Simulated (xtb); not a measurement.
# CH2F2OSi (SMILES F[Si]1(F)CO1), step by step

Aim: an optimisation with harmonic vibrations (singlet CH2F2OSi, GFN2-xTB), then an optimisation with harmonic vibrations (singlet CHF2OSi−, GFN2-xTB) of CH2F2OSi and its partners. 

Program for the calculation: xtb 6.7.1.

1 further run of the same task is left out (it didn't finish).

## (1) Starting point

CH2F2OSi: 7 atoms, total charge 0, spin state singlet. As SMILES, `F[Si]1(F)CO1`. The shape is that of a GFN2-xTB optimisation. The run starts from this shape.

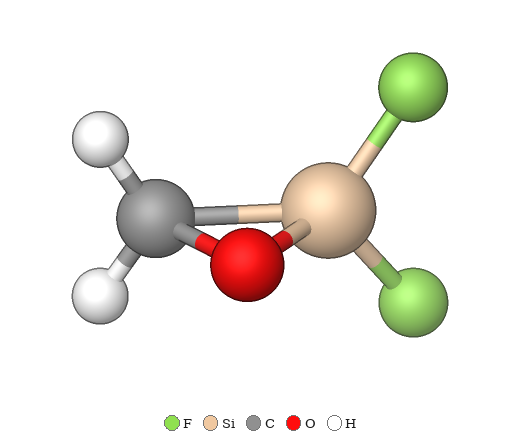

Viewed from a chosen angle; fluorine green, silicon light orange, carbon grey, oxygen red, hydrogen white.

## (2) An optimisation with harmonic vibrations at GFN2-xTB (run 1)

Input file struc.xyz:

```xyz
7

F      0.721570    -1.280570     1.617620
Si     0.118270    -0.782180     0.241350
F     -0.548310    -2.080600    -0.374090
C     -0.284140     0.942720    -0.198250
O      0.955090     0.229390    -0.701640
H     -0.019020     1.779030     0.431330
H     -0.943470     1.192210    -1.016320
```

The run is started by

```console
xtb struc.xyz --ohess --gfn2 > xtb.out 2> xtb.err
```

Output (excerpt; [...] marks lines left out):

```text
* xtb version 6.7.1
[...]
          :  # basis functions                  28          :
[...]
          :  # electrons                        30          :
[...]
          :  Hamiltonian                  GFN2-xTB          :
[...]
          :  net charge                          0          :
          :  unpaired electrons                  0          :
[...]
   *** convergence criteria satisfied after 13 iterations ***
[...]
   *** GEOMETRY OPTIMIZATION CONVERGED AFTER 1 ITERATIONS ***
[...]
   *** convergence criteria satisfied after 3 iterations ***
[...]
         ::                     SUMMARY                     ::
         :::::::::::::::::::::::::::::::::::::::::::::::::::::
         :: total energy             -18.505604281002 Eh    ::
         :: gradient norm              0.000716617105 Eh/a0 ::
         :: HOMO-LUMO gap              5.832868820507 eV    ::
         ::.................................................::
         :: SCC energy               -18.608463337207 Eh    ::
         :: -> isotropic ES            0.056994883758 Eh    ::
         :: -> anisotropic ES         -0.001346230792 Eh    ::
         :: -> anisotropic XC         -0.001644341523 Eh    ::
         :: -> dispersion             -0.003415992676 Eh    ::
         :: repulsion energy           0.102859056205 Eh    ::
         :: add. restraining           0.000000000000 Eh    ::
         :: total charge              -0.000000000000 e     ::
         :::::::::::::::::::::::::::::::::::::::::::::::::::::
[...]
        15        2.0000           -0.4249662             -11.5639 (HOMO)
        16                         -0.2106122              -5.7311 (LUMO)
[...]
     #   Z          covCN         q      C6AA      α(0)
     1   9 F        0.705    -0.208    11.328     3.974
     2  14 Si       3.063     0.677   155.217    26.996
     3   9 F        0.705    -0.208    11.333     3.975
     4   6 C        3.563    -0.045    22.282     6.879
     5   8 O        1.599    -0.356    20.047     6.043
     6   1 H        0.926     0.070     2.086     2.258
     7   1 H        0.926     0.070     2.086     2.258
[...]
molecular dipole:
                 x           y           z       tot (Debye)
 q only:       -0.662       0.480       0.232
   full:       -0.613       0.511       0.190       2.085
molecular quadrupole (traceless):
[...]
 projected vibrational frequencies (cm⁻¹)
eigval :       -0.00    -0.00    -0.00    -0.00     0.00     0.00
eigval :      150.72   220.70   228.10   254.18   648.91   729.32
eigval :      786.44   865.57   944.34  1038.90  1065.31  1153.61
eigval :     1414.45  3054.36  3077.38
 reduced masses (amu)
   1: 14.30   2: 16.96   3: 19.78   4: 19.76   5: 19.66   6: 17.39   7: 13.43   8: 18.55
   9: 19.12  10: 22.40  11: 16.41  12:  2.98  13: 12.53  14: 17.88  15: 22.83  16:  2.81
  17:  7.19  18: 17.73  19:  3.03  20:  1.47  21:  2.13
[...]
         ::                  THERMODYNAMIC                  ::
         :::::::::::::::::::::::::::::::::::::::::::::::::::::
         :: total free energy         -18.499174443305 Eh   ::
         ::.................................................::
         :: total energy              -18.505604281002 Eh   ::
         :: zero point energy           0.035612979913 Eh   ::
         :: G(RRHO) w/o ZPVE           -0.029183142217 Eh   ::
         :: G(RRHO) contrib.            0.006429837697 Eh   ::
         :::::::::::::::::::::::::::::::::::::::::::::::::::::
[...]
          | TOTAL ENERGY              -18.505604281002 Eh   |
          | TOTAL ENTHALPY            -18.463531351880 Eh   |
          | TOTAL FREE ENERGY         -18.499174443305 Eh   |
          | GRADIENT NORM               0.000716618560 Eh/α |
[...]
```

Standard error:

```text
normal termination of xtb
```

It also wrote xtbopt.xyz:

```text
7
 energy: -18.505604281002 gnorm: 0.000716617105 xtb: 6.7.1
F            0.72156894151847       -1.28057095486224        1.61761971624950
Si           0.11826674699016       -0.78218019801755        0.24135095231962
F           -0.54832219979645       -2.08059778192725       -0.37408445470215
C           -0.28413575595460        0.94272114173130       -0.19825065351958
O            0.95508875187088        0.22938377457697       -0.70164373424876
H           -0.01900917940149        1.77903085236637        0.43132696139594
H           -0.94346730522696        1.19221316618476       -1.01631878745967
```

Wall time 0.11 s (1 thread of Intel Xeon 6975P-C (Granite Rapids), shared host).

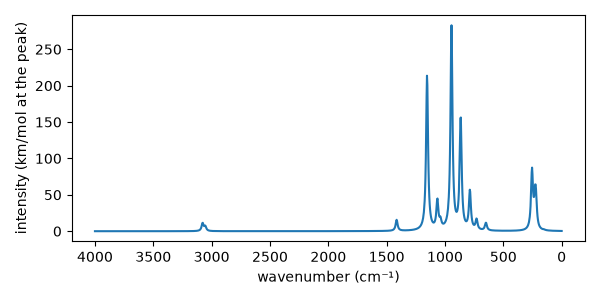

Harmonic infrared spectrum, unscaled, lines broadened by 10 cm⁻¹.

## (3) CHF2OSi−: an optimisation with harmonic vibrations at GFN2-xTB (run 2)

Input file mol.xyz:

```xyz
6

F      0.721570    -1.280570     1.617620
Si     0.118270    -0.782180     0.241350
F     -0.548310    -2.080600    -0.374090
C     -0.284140     0.942720    -0.198250
O      0.955090     0.229390    -0.701640
H     -0.019020     1.779030     0.431330
```

The run is started by

```console
xtb mol.xyz --chrg -1 --uhf 0 --ohess --gfn2 | tee out.txt
```

Output (excerpt; [...] marks lines left out):

```text
* xtb version 6.7.1
[...]
          :  # basis functions                  27          :
[...]
          :  # electrons                        30          :
[...]
          :  Hamiltonian                  GFN2-xTB          :
[...]
          :  net charge                         -1          :
          :  unpaired electrons                  0          :
[...]
   *** convergence criteria satisfied after 13 iterations ***
[...]
   *** GEOMETRY OPTIMIZATION CONVERGED AFTER 9 ITERATIONS ***
[...]
   *** convergence criteria satisfied after 3 iterations ***
[...]
         ::                     SUMMARY                     ::
         :::::::::::::::::::::::::::::::::::::::::::::::::::::
         :: total energy             -18.159439104247 Eh    ::
         :: gradient norm              0.000920363382 Eh/a0 ::
         :: HOMO-LUMO gap              4.287247798795 eV    ::
         ::.................................................::
         :: SCC energy               -18.228849866774 Eh    ::
         :: -> isotropic ES            0.196740813946 Eh    ::
         :: -> anisotropic ES         -0.012593318448 Eh    ::
         :: -> anisotropic XC         -0.004638198004 Eh    ::
         :: -> dispersion             -0.003702644049 Eh    ::
         :: repulsion energy           0.069410762526 Eh    ::
         :: add. restraining           0.000000000000 Eh    ::
         :: total charge              -1.000000000000 e     ::
         :::::::::::::::::::::::::::::::::::::::::::::::::::::
[...]
        15        2.0000           -0.1331358              -3.6228 (HOMO)
        16                          0.0244176               0.6644 (LUMO)
[...]
     #   Z          covCN         q      C6AA      α(0)
     1   9 F        0.704    -0.362    13.065     4.268
     2  14 Si       3.063     0.579   159.103    27.334
     3   9 F        0.704    -0.376    13.239     4.296
     4   6 C        2.562    -0.234    34.330     9.578
     5   8 O        1.527    -0.533    23.705     6.567
     6   1 H        0.921    -0.074     4.732     3.402
[...]
          | TOTAL ENERGY              -18.159439104247 Eh   |
          | TOTAL ENTHALPY            -18.131359198688 Eh   |
          | TOTAL FREE ENERGY         -18.166923956637 Eh   |
          | GRADIENT NORM               0.000920354280 Eh/α |
[...]
```

Standard error:

```text
normal termination of xtb
```

Wall time 0.11 s (1 thread of Intel Xeon 6975P-C (Granite Rapids), shared host).

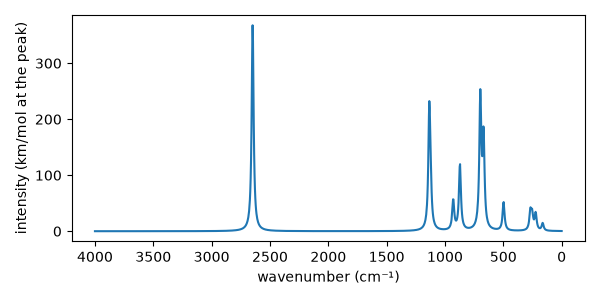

Harmonic infrared spectrum, unscaled, lines broadened by 10 cm⁻¹.

## (4) Summary of results

```
                                       quantity         value
       run 1, GFN2-xTB: total energy at the end  -18.50560 Eh
                 run 1, GFN2-xTB: dipole moment        2.08 D
                   run 1, GFN2-xTB: HOMO energy     -11.56 eV
                   run 1, GFN2-xTB: LUMO energy      -5.73 eV
                 run 1, GFN2-xTB: HOMO–LUMO gap       5.83 eV
             run 1, GFN2-xTB: dispersion energy  -8.97 kJ/mol
run 1, GFN2-xTB: mean polarisability (D4 model)    52.4 bohr³
    run 1, GFN2-xTB: lowest harmonic wavenumber      151 cm⁻¹
   run 1, GFN2-xTB: highest harmonic wavenumber     3077 cm⁻¹
             run 1, GFN2-xTB: zero-point energy   93.5 kJ/mol
              CHF2OSi−: total energy at the end  -18.15944 Eh
                          CHF2OSi−: HOMO energy      -3.62 eV
                          CHF2OSi−: LUMO energy       0.66 eV
                        CHF2OSi−: HOMO–LUMO gap       4.29 eV
                    CHF2OSi−: dispersion energy  -9.72 kJ/mol
       CHF2OSi−: mean polarisability (D4 model)    55.4 bohr³
           CHF2OSi−: lowest harmonic wavenumber      163 cm⁻¹
          CHF2OSi−: highest harmonic wavenumber     2648 cm⁻¹
                    CHF2OSi−: zero-point energy   56.7 kJ/mol
```

All 15 modes (run 1, GFN2-xTB) are real, so the shape is a minimum at this level. All 12 modes (CHF2OSi−) are real, so the shape is a minimum at this level.
